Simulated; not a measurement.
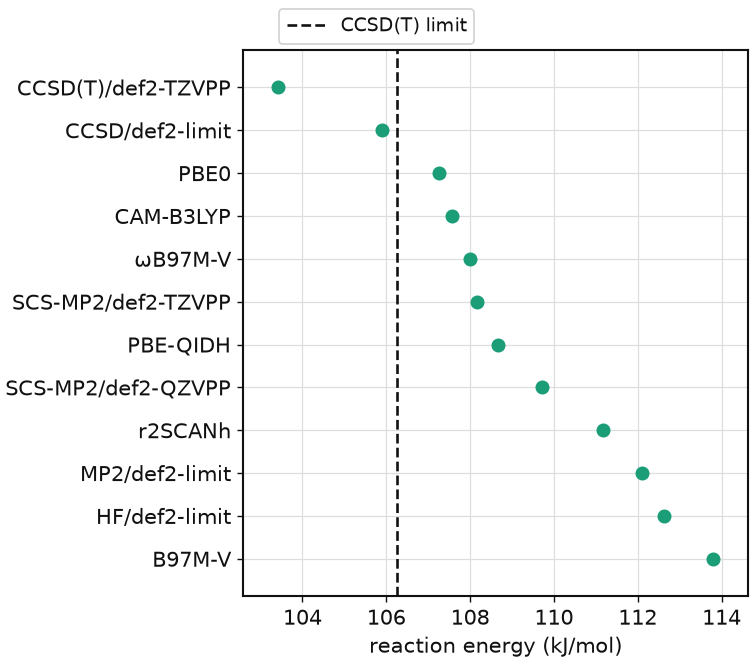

Electronic reaction energy of CH₄ClFSSi (C[Si](F)(S)Cl) + CH₄ (C) → C₂H₇FSSi (C[Si](C)(F)S) + HCl (Cl) (SMILES in brackets) at several levels (functionals in def2-TZVPP unless a basis is named), isolated molecules at PBE0-D4 triple-zeta geometries, minima by their frequencies, no zero-point or thermal terms. The line is frozen-core CCSD(T) at the basis limit (MP2 extrapolated from triple and quadruple zeta, plus CCSD(T) less MP2 in a smaller set). PBE-QIDH holds a correlation term that converges slowly with the basis, so part of the distance to the limit is basis error. No dispersion term is added to PBE0, CAM-B3LYP, PBE-QIDH and r2SCANh. The distance of CCSD(T)/def2-TZVPP, SCS-MP2/def2-TZVPP and SCS-MP2/def2-QZVPP to the limit includes basis error.

**What do zero-point energy and temperature add?**

Zero-point change −8.7 kJ/mol; at 298.15 K and 1 bar the CCSD(T) limit plus thermal terms gives an enthalpy of reaction of 98.6 and a free energy of 94.6 kJ/mol (harmonic PBE0-D4 modes, ideal gas).

**Give the values.**

```
             level  kJ/mol  less CCSD(T) limit
CCSD(T)/def2-TZVPP   103.4                −2.8
   CCSD/def2-limit   105.9                −0.4
              PBE0   107.3                 1.0
         CAM-B3LYP   107.6                 1.3
           ωB97M-V   108.0                 1.7
SCS-MP2/def2-TZVPP   108.2                 1.9
          PBE-QIDH   108.7                 2.4
SCS-MP2/def2-QZVPP   109.7                 3.4
           r2SCANh   111.2                 4.9
    MP2/def2-limit   112.1                 5.8
     HF/def2-limit   112.6                 6.4
            B97M-V   113.8                 7.5
     CCSD(T) limit   106.3                 0.0
```
